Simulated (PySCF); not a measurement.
## Run report: C$_{4}$H$_{9}$ClSi, geometry relaxation

C$_{4}$H$_{9}$ClSi, computed with PBE0-D3(BJ)/def2-SVP geometry optimisation from a GFN2-xTB Hessian, gas phase (PySCF 2.14.0).

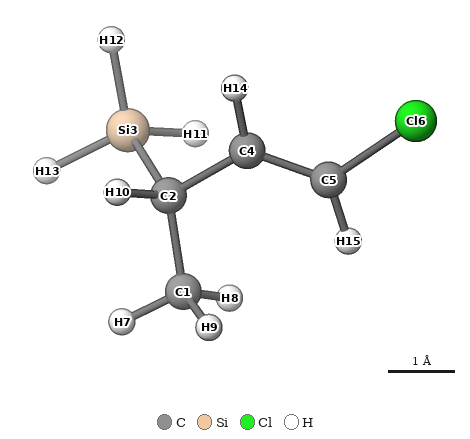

*The input geometry (ball-and-stick view, seen at a tilt; atoms are numbered from 1 in the order of the input).*

Bond lengths as drawn: C–C 1.32 to 1.52 Å, C–Cl 1.73 Å, C–H 1.08 to 1.10 Å, C–Si 1.92 Å and H–Si 1.46 Å.

## Results in brief

```csv
quantity,value
outcome,converged
total energy,−906.701174 hartree
hardware,"1 CPU thread, shared host"
wall time,91 s
peak memory,0.55 GiB
```

## Input file
```
{"job": {"kind": "geom", "xc": "PBE0", "basis": "def2-SVP", "d3": "d3bj", "grid": 1, "maxiter": 40}, "charge": 0, "multiplicity": 1}
C     -0.810729    -1.327118     0.024681
C     -0.198519    -0.065372     0.621684
Si    -1.216013     1.495703     0.145791
C      1.220240     0.163172     0.233356
C      1.856249    -0.435432    -0.759748
Cl     3.497498    -0.063982    -1.154658
H     -1.809237    -1.483734     0.426668
H     -0.891643    -1.249178    -1.056810
H     -0.205213    -2.200466     0.263126
H     -0.222811    -0.155454     1.713239
H     -1.194481     1.636919    -1.308969
H     -0.618384     2.666460     0.786880
H     -2.586788     1.308158     0.624595
H      1.743408     0.907544     0.818742
H      1.432008    -1.189232    -1.400489
```

The first line tells a small driver script what to run in PySCF; the rest is the geometry in Å.

Launch command:
```bash
OMP_NUM_THREADS=1 python <driver script> task.json out
```

## Output
```
step      E/eV     max force
  0    -24672.52117   1.0569
  1    -24672.59210   0.1832
  2    -24672.59395   0.0533
  3    -24672.59551   0.0488
  4    -24672.59566   0.0088
```

## Trajectory as extended XYZ (Å, eV, eV/Å), 5 frames, from step=0 to step=4
```
15
Properties=species:S:1:pos:R:3:forces:R:3 step=0 energy=-24672.52117
C    -0.8107   -1.3271    0.0247    0.0310   0.4990   0.2590
C    -0.1985   -0.0654    0.6217   -0.0940  -0.1100  -0.4150
Si   -1.2160    1.4957    0.1458    0.5000  -0.8350   0.4120
C     1.2202    0.1632    0.2334   -0.5390   0.1630   0.3680
C     1.8562   -0.4354   -0.7597    0.6700   0.1070  -0.1950
Cl    3.4975   -0.0640   -1.1547    0.0950  -0.0130  -0.0600
H    -1.8092   -1.4837    0.4267   -0.4170  -0.1400   0.0850
H    -0.8916   -1.2492   -1.0568   -0.0690  -0.0610  -0.5040
H    -0.2052   -2.2005    0.2631    0.2290  -0.3660   0.0590
H    -0.2228   -0.1555    1.7132   -0.1030   0.1460   0.3520
H    -1.1945    1.6369   -1.3090   -0.0220   0.0930  -0.6060
H    -0.6184    2.6665    0.7869    0.2060   0.5430   0.2170
H    -2.5868    1.3082    0.6246   -0.6120   0.0150   0.1530
H     1.7434    0.9075    0.8187    0.3830   0.3420   0.1810
H     1.4320   -1.1892   -1.4005   -0.2560  -0.3830  -0.3060
15
Properties=species:S:1:pos:R:3:forces:R:3 step=1 energy=-24672.59210
C    -0.8136   -1.3235   -0.0101   -0.0350  -0.1000  -0.0600
C    -0.1932   -0.0755    0.6039   -0.0200   0.0490   0.1250
Si   -1.2256    1.4751    0.1880   -0.0650   0.1260  -0.1160
C     1.2320    0.1816    0.2325    0.1360   0.0420  -0.0350
C     1.9071   -0.4534   -0.7306   -0.1420  -0.0730  -0.0330
Cl    3.5436   -0.0829   -1.1381    0.0040   0.0080   0.0150
H    -1.8400   -1.4815    0.3571    0.0430   0.0090  -0.0050
H    -0.8681   -1.2567   -1.1104    0.0080   0.0100   0.0580
H    -0.2255   -2.2241    0.2383   -0.0290   0.0440  -0.0090
H    -0.2363   -0.1546    1.7088   -0.0140   0.0130  -0.0520
H    -1.3317    1.6121   -1.3031    0.0210  -0.0180   0.1050
H    -0.5806    2.7105    0.7417   -0.0160  -0.0970  -0.0070
H    -2.6117    1.3655    0.7557    0.1040  -0.0430  -0.0110
H     1.7567    0.9717    0.7864   -0.0490  -0.0550  -0.0350
H     1.4825   -1.2562   -1.3421    0.0540   0.0840   0.0590
15
Properties=species:S:1:pos:R:3:forces:R:3 step=2 energy=-24672.59395
C    -0.8160   -1.3273    0.0227    0.0010  -0.0330  -0.0280
C    -0.1902   -0.0701    0.6159   -0.0060   0.0100   0.0520
Si   -1.2126    1.4763    0.1677    0.0050  -0.0020   0.0120
C     1.2341    0.1773    0.2323    0.0250   0.0100   0.0050
C     1.8828   -0.4425   -0.7565   -0.0060  -0.0240  -0.0210
Cl    3.5192   -0.0825   -1.1785   -0.0090   0.0030   0.0050
H    -1.8307   -1.4898    0.4156    0.0040   0.0090  -0.0010
H    -0.8967   -1.2669   -1.0753    0.0030   0.0000   0.0150
H    -0.2154   -2.2208    0.2619   -0.0070   0.0150  -0.0050
H    -0.2339   -0.1282    1.7210   -0.0030   0.0050  -0.0340
H    -1.1943    1.6687   -1.3126   -0.0060  -0.0030  -0.0290
H    -0.6401    2.6875    0.8284    0.0180   0.0100   0.0050
H    -2.6271    1.3018    0.6208   -0.0160  -0.0040   0.0160
H     1.7761    0.9471    0.7937   -0.0170   0.0000   0.0030
H     1.4403   -1.2226   -1.3793    0.0140   0.0040   0.0050
15
Properties=species:S:1:pos:R:3:forces:R:3 step=3 energy=-24672.59551
C    -0.8163   -1.3255    0.0063    0.0020   0.0150   0.0120
C    -0.1939   -0.0713    0.6112    0.0060  -0.0040  -0.0290
Si   -1.2174    1.4774    0.1715    0.0190  -0.0380   0.0240
C     1.2320    0.1788    0.2341   -0.0230  -0.0100   0.0020
C     1.8910   -0.4464   -0.7445    0.0220   0.0180   0.0080
Cl    3.5287   -0.0769   -1.1538    0.0030  -0.0030  -0.0050
H    -1.8355   -1.4854    0.3878   -0.0050  -0.0030  -0.0010
H    -0.8838   -1.2596   -1.0913    0.0000   0.0000  -0.0090
H    -0.2209   -2.2205    0.2494    0.0020  -0.0080   0.0010
H    -0.2421   -0.1359    1.7144   -0.0030   0.0030   0.0110
H    -1.2642    1.6354   -1.3128   -0.0040   0.0040  -0.0170
H    -0.5977    2.6920    0.7807    0.0020   0.0200   0.0040
H    -2.6097    1.3243    0.6957   -0.0190   0.0110   0.0010
H     1.7638    0.9562    0.7938    0.0080   0.0070   0.0030
H     1.4617   -1.2346   -1.3645   -0.0100  -0.0140  -0.0080
15
Properties=species:S:1:pos:R:3:forces:R:3 step=4 energy=-24672.59566
C    -0.8157   -1.3250    0.0019   -0.0010   0.0020   0.0010
C    -0.1936   -0.0718    0.6084   -0.0010   0.0000  -0.0030
Si   -1.2196    1.4768    0.1761   -0.0030   0.0030  -0.0060
C     1.2320    0.1802    0.2318    0.0040   0.0020  -0.0020
C     1.8956   -0.4498   -0.7409   -0.0060  -0.0010   0.0020
Cl    3.5327   -0.0793   -1.1507   -0.0010  -0.0010   0.0000
H    -1.8372   -1.4832    0.3787    0.0010  -0.0010   0.0000
H    -0.8782   -1.2591   -1.0963    0.0000   0.0000   0.0010
H    -0.2233   -2.2215    0.2478   -0.0010   0.0000   0.0000
H    -0.2413   -0.1381    1.7120    0.0000  -0.0010   0.0020
H    -1.2805    1.6335   -1.3092    0.0010   0.0000   0.0050
H    -0.5948    2.6945    0.7766    0.0010  -0.0010   0.0000
H    -2.6102    1.3321    0.7105    0.0040  -0.0030   0.0000
H     1.7605    0.9636    0.7872   -0.0010  -0.0060  -0.0050
H     1.4692   -1.2449   -1.3557    0.0020   0.0070   0.0050
```

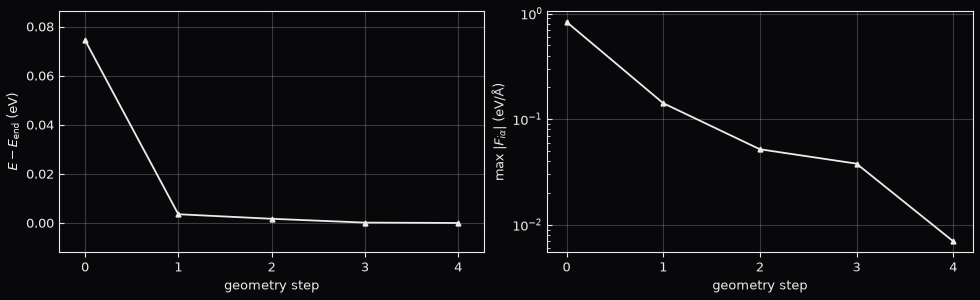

*Progress of the relaxation, step by step (steps are counted from 0).*

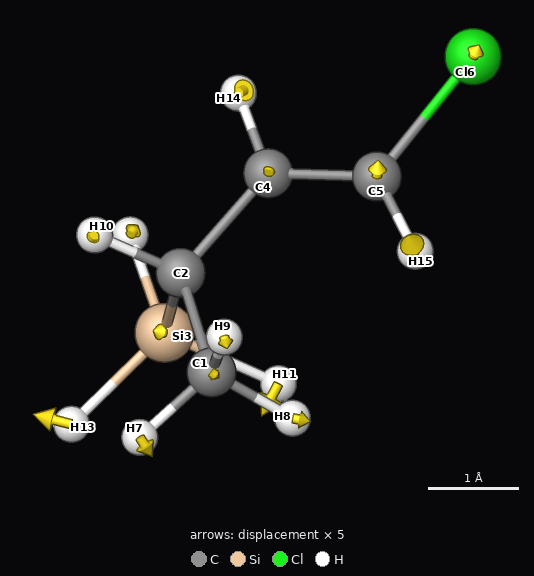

*The starting structure with the displacements as yellow arrows, magnified 5 times (ball-and-stick view, seen at a tilt). The two geometries are laid on each other by the best rigid fit.*

The energy falls by 0.074 eV in 4 geometry steps. The largest force component goes from 0.83 to 0.007 eV/Å. The largest move after the best rigid fit is that of H13, 0.092 Å. Largest moves by element: H 0.092 Å, C 0.046 Å, Cl 0.039 Å, Si 0.036 Å. Among the contacts that change: Si3–H11 1.462 → 1.495 Å, Si3–H13 1.464 → 1.497 Å, C2–Si3 1.923 → 1.907 Å, C5–H15 1.076 → 1.092 Å. Among the angles that change: Si3–C2–H10 107.6° → 104.6°. (Atoms are counted from 1 in the order of the input.)

Hardware used: one thread of AMD EPYC. The machine was shared with other jobs.
